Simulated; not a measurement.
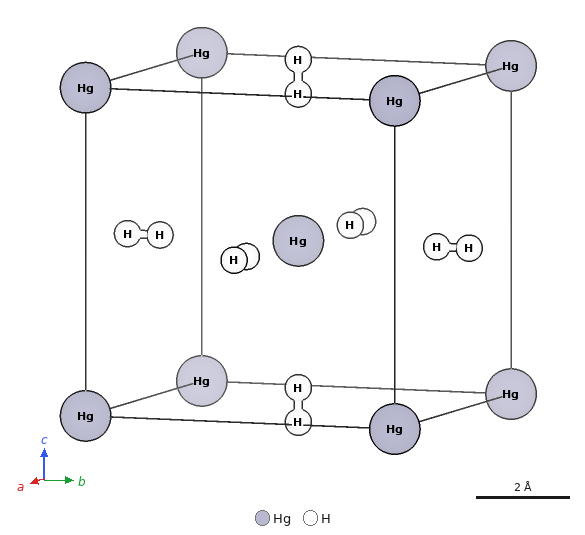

Structure drawing (ball-and-stick), viewed slightly off an axis. The edges of the conventional unit cell are marked. The bonded neighbours beyond the faces are included.

HgH3, space group Pm-3m (No. 221), a = 7.167 Å, b = 7.167 Å, c = 7.167 Å, α = 90.00°, β = 90.00°, γ = 90.00°. The cell started as a random cell made by a generator, so it need not be a real form of the compound. Earlier steps of the study may have refined or changed the cell and positions. The program was used for an electronic-structure calculation on it.

This one geometry was computed with an electronic-structure code (DFT, plane waves, PAW) at three levels of theory: PBE, PBE with spin-orbit coupling and r2SCAN.

**How does the band gap change with the level of theory?**

PBE with spin-orbit coupling: a gap of 4.42 eV, direct; PBE: a gap of 4.85 eV, direct; r2SCAN: a gap of 5.35 eV, direct.

**Collect the results in a table.**

| level | cutoff (eV) | k-mesh of the run's cell | gap (eV) | pressure (GPa) |
| --- | --- | --- | --- | --- |
| PBE | 420 | 4×4×4 | 4.85 | 0.0 |
| PBE with spin-orbit coupling | 420 | 4×4×4 | 4.42 | 0.0 |
| r2SCAN | 500 | 4×4×4 | 5.35 | -0.1 |

Gaps are taken on the k-mesh, the band path or extra points of each run.

Wall time of the runs with 8 atoms in the input: PBE single point, 81 s; r2SCAN single point, 1.8 min; PBE single point with spin-orbit coupling, 2.1 min. They ran on one thread of Intel Xeon Platinum 8488C (Sapphire Rapids). This isn't a like-for-like benchmark. The hosts were shared, so the times are rough. The program was a development build.
